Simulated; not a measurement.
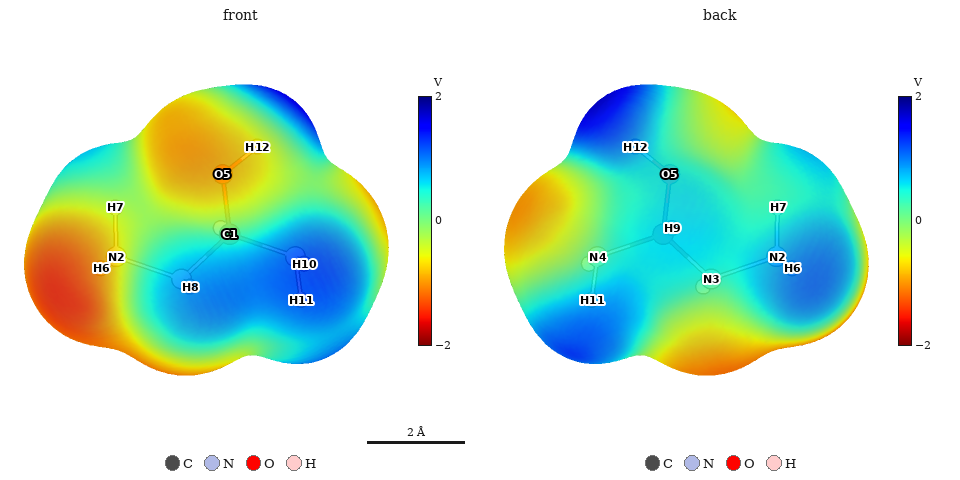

Figure. CH₇N₃O (SMILES NN[C@H](N)O). The molecular electrostatic potential painted on the density surface at 0.001 e/bohr³, seen from the front and from behind; the colour scale runs from red (negative) to blue (positive).

Geometry: B3LYP/6-31G*.

The calculation used an electronic-structure code, isolated molecule in a Gaussian basis; Kohn-Sham density functional theory, functional PBE0.

```xyz
12

C    -0.2023    0.4935   -0.0553
N     1.1373   -0.2073   -1.9510
N     1.0041    0.6821   -0.8338
N    -0.2925    1.3648    1.0970
O    -0.2583   -0.8556    0.3941
H     0.6352    0.2134   -2.7304
H     0.6866   -1.0988   -1.7332
H     1.8098    0.5119   -0.2313
H    -1.0519    0.7131   -0.7208
H     0.5041    1.1899    1.7106
H    -0.2392    2.3372    0.7972
H    -1.0460   -0.9302    0.9577
```

Q: Which sites attract a positive test charge, and which a negative one?

A: A positive charge is drawn to the negative regions and a negative charge to the positive ones. The most negative region (about −1.5 V) lies over N2, the most positive (about +1.6 V) over H12. N2 is a likely acceptor of a hydrogen bond.

Q: How polar is the molecule by this calculation?

A: Its dipole moment is 1.50 D.

The run behind this (12 atoms in its input) took 8.4 s of wall time on 2 threads of Arm Neoverse V1. Launch command: `dft run input.yaml --threads 2 --pin off --max-ram 4350MiB --events-out events.jsonl --progress --plain --runs-dir runs`. The host was shared, and the program was a development build.
